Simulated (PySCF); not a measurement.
# C5H8FGeN: what the fields show

```xyz
16

C     0.6207   -1.5602   -0.5045
C     0.3392   -0.0592   -0.5143
Ge    1.6119    0.9006    0.6974
C    -1.0623    0.2301   -0.0744
C    -1.4227   -0.2516    1.2060
N    -1.6720   -0.6535    2.2498
C    -1.9275    0.9197   -0.8184
F    -3.1693    1.2056   -0.4134
H    -0.0499   -2.0865   -1.1833
H     0.4856   -1.9689    0.4962
H     1.6471   -1.7493   -0.8166
H     0.4650    0.3275   -1.5308
H     1.3190    2.3672    0.6941
H     3.0108    0.6890    0.2116
H     1.5096    0.3839    2.0909
H    -1.7128    1.3145   -1.8017
```

Geometry: GFN2-xTB.

The calculation used PySCF 2.14.0, CAM-B3LYP/def2-SVPD, SCF density, gas phase.

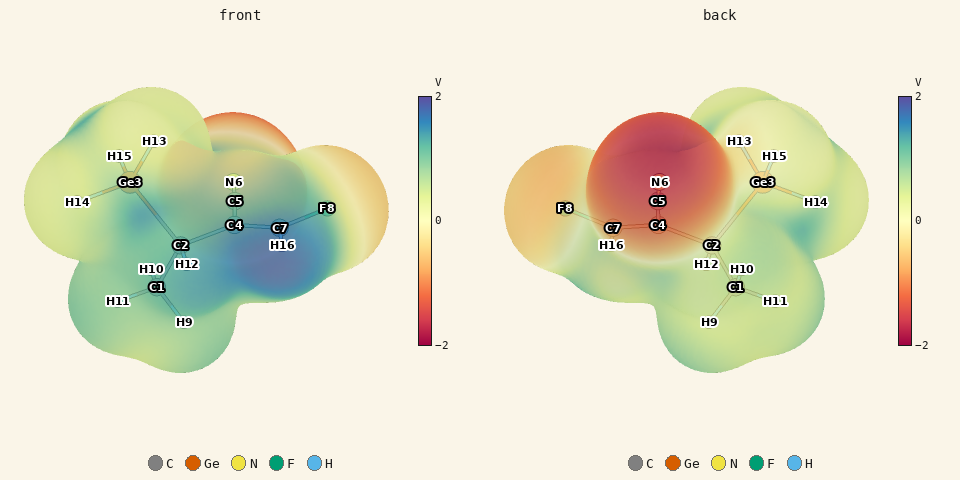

Figure 1. The electrostatic potential painted on the density surface at 0.002 e/bohr³, seen from the front and from behind; red is negative and blue positive.

Q: Which sites attract a positive test charge, and which a negative one?

A: A positive charge is drawn to the negative regions and a negative charge to the positive ones. The most negative region (about −1.8 V, or −42 kcal/mol for a unit charge) lies over N6, the most positive (about +1.8 V, or +42 kcal/mol for a unit charge) over H16. N6 is a likely acceptor of a hydrogen bond.

Q: How polar is the molecule by this calculation?

A: Its dipole moment is 4.67 D.

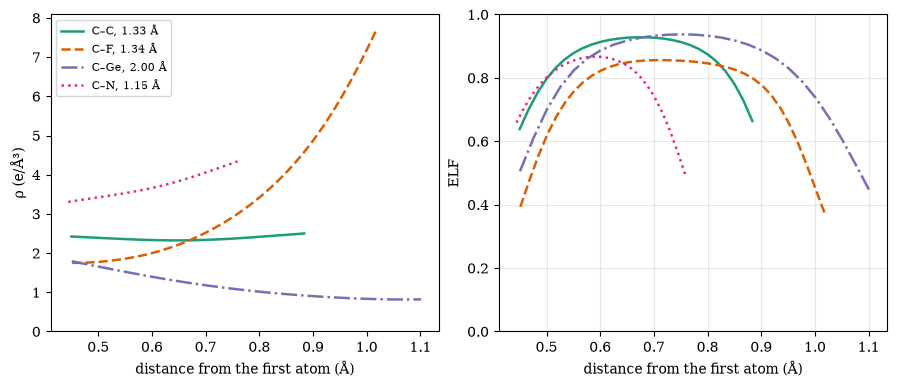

Figure 2. Total electron density and ELF along straight lines between neighbouring atoms. The curves leave out the atomic cores.

Q: Compare the contacts.

A: C–C (1.33 Å): the density is about 2.3 e/Å³ at the midpoint; the ELF peaks at about 0.95 between the atoms; a short, multiple covalent bond.
C–F (1.34 Å): ρ at the midpoint is about 2.3 e/Å³; the ELF peaks at about 0.85 between the atoms (a polar covalent bond).
C–Ge (2.00 Å): ρ is about 0.83 e/Å³ halfway; the ELF peaks at about 0.95 in the valence shell of C, 0.8 Å from its nucleus, and is about 0.75 at the midpoint.
C–N (1.15 Å): ρ is about 3.6 e/Å³ halfway; the ELF peaks at about 0.85 between the atoms; a short, multiple covalent bond.

The TDDFT CAM-B3LYP/def2-SVPD run behind this (16 atoms in its input) took 2.8 min of wall time on one thread of Arm Neoverse N1, with a peak memory of 1.2 GiB. The host was shared, so the time is rough.
